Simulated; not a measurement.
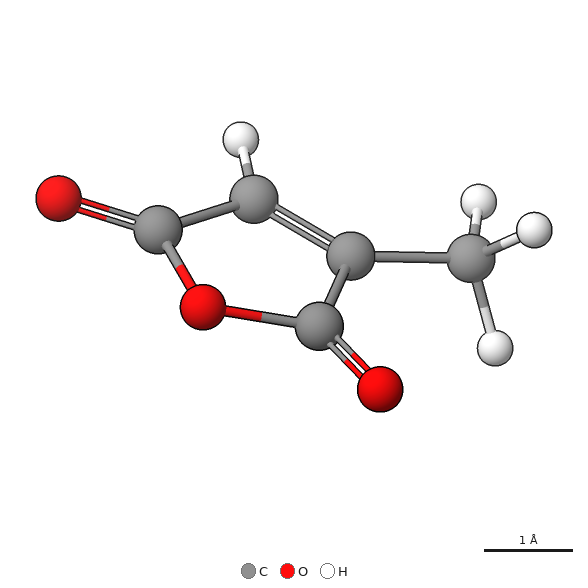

The picture shows the input geometry.

Input:

```yaml
crystal:
  periodic: [false, false, false]
  atoms:
    - {symbol: C, position_ang: [0.720207, -1.603912, -0.132324]}
    - {symbol: C, position_ang: [0.138072, -0.251993, -0.029040]}
    - {symbol: C, position_ang: [0.573183, 0.939283, -0.435976]}
    - {symbol: C, position_ang: [-0.425047, 1.958974, -0.064914]}
    - {symbol: O, position_ang: [-0.423129, 3.132763, -0.241892]}
    - {symbol: O, position_ang: [-1.468672, 1.315026, 0.579560]}
    - {symbol: C, position_ang: [-1.182511, -0.024865, 0.630211]}
    - {symbol: O, position_ang: [-1.907318, -0.822758, 1.130549]}
    - {symbol: H, position_ang: [0.840624, -2.038537, 0.863437]}
    - {symbol: H, position_ang: [1.685088, -1.587668, -0.636921]}
    - {symbol: H, position_ang: [0.040134, -2.265531, -0.675278]}
    - {symbol: H, position_ang: [1.486468, 1.194118, -0.953511]}
basis:
  gaussian: {orbitals: def2-SVP}
magnetization: {spin_polarized: true, initial_magnetization: 0}
hamiltonian: {xc: {name: r2SCAN}}
md: {timestep: 1 fs, n_steps: 30, ensemble: nvt_nose_hoover, temperature: 1000, initial_velocities: maxwell_boltzmann, seed: 501}
```

It was started with:

```sh
dft run in.yaml --threads 2 --pin off --events-out ev --progress --plain --max-ram 32768MiB --backend cpu
```

What the program printed (its end):

```
mean field -11375.88178595 eV, -418.0559447840 hartree, gradient 1.5e-5 eV, S^2 0.000000; 1 other end points of the search recorded, 0 dependent functions left out
the calculation of the forces begins
reference -11375.88179448 eV, -418.0559450976 hartree; 29, 29 occupied and 103, 103 virtual orbitals, 1451 factors
md step    30: t =    30.00 fs  T =   329.8 K  F+E_penalty+E_count = -11375.88178595 eV  E_kin = 0.426246 eV  conserved = -11375.48263042 eV  (42 SCF iters)
Total energy: -11375.88179448 eV, -418.0559450976 hartree
Atom 0 at     0.779593    -1.554271    -0.308668 Å, force     1.215951    -2.461063     0.895510 eV/Å
Atom 1 at     0.111214    -0.298949     0.018014 Å, force    -0.962198     1.251264    -0.852993 eV/Å
Atom 2 at     0.613843     0.935465    -0.254969 Å, force    -0.923809     0.166057    -0.319501 eV/Å
Atom 3 at    -0.421631     2.020957    -0.037869 Å, force     1.594724    -3.039656    -0.231730 eV/Å
Atom 4 at    -0.361118     3.162208    -0.358658 Å, force    -0.866726     0.277159     0.448141 eV/Å
Atom 5 at    -1.494166     1.309725     0.529312 Å, force    -1.762432     0.819550     0.601659 eV/Å
Atom 6 at    -1.287563    -0.053465     0.645046 Å, force     2.040858    -0.786193     0.335915 eV/Å
Atom 7 at    -1.955417    -0.854957     1.253143 Å, force     0.120820     1.376467    -0.936190 eV/Å
Atom 8 at     0.920976    -2.188597     0.604017 Å, force     0.620143     0.903566     0.438307 eV/Å
Atom 9 at     1.760924    -1.435120    -0.817286 Å, force    -0.292906     0.297824     0.480364 eV/Å
Atom 10 at     0.388059    -2.486990    -0.774314 Å, force    -1.329573     1.128132    -0.916682 eV/Å
Atom 11 at     1.505165     1.156663    -0.824920 Å, force     0.545147     0.066892     0.057201 eV/Å
Dipole moment:     0.655154    -0.556028    -0.280584 e Å
```

Self-consistency was reached.

Timing: the run behind this (12 atoms in its input) took 3.6 min of wall time on 2 threads of AMD EPYC 7R13. The host was shared, so the time is rough. The program was a development build.
